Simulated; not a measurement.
# Heat capacity of HfO₂ from its phonons

HfO₂ (space group P3̄m1, No. 164), a = 3.219 Å and c = 5.219 Å. The phonons behind the curve were computed with PBEsol by density-functional perturbation theory on 3 × 3 × 2 wavevectors (a plane-wave cutoff of 420 eV and 9 × 9 × 4 k-points), at the computed lattice constants.

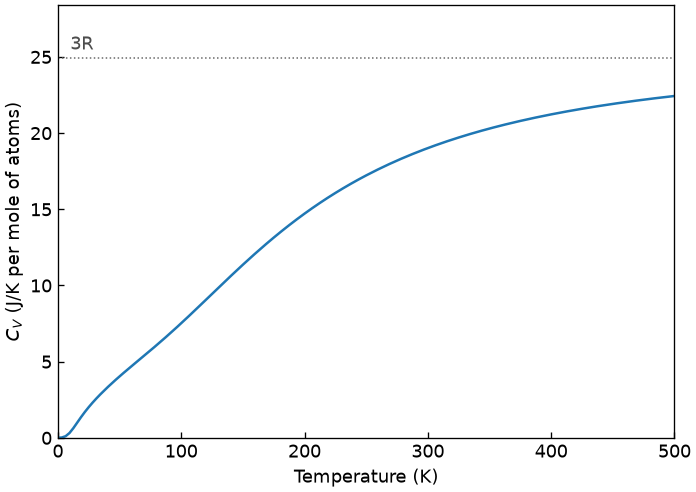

At 300 K the heat capacity is 19.0 J/K per mole of atoms, 76 % of the classical 3R = 24.9. Half of 3R is reached at 165 K. The highest phonon frequency is 647 cm⁻¹, which corresponds to 931 K: far below that temperature the stiffest modes are hardly excited. All of this is harmonic, at constant volume.

This is a hypothetical crystal: its structure was drawn up for calculations, not measured.

The run (DFPT phonons, PBEsol, HfO2, 3 atoms, k-mesh 9×9×4, cutoff 420 eV, q-mesh 3×3×2) took 93 s on 4 threads of Arm Neoverse V2, shared host.
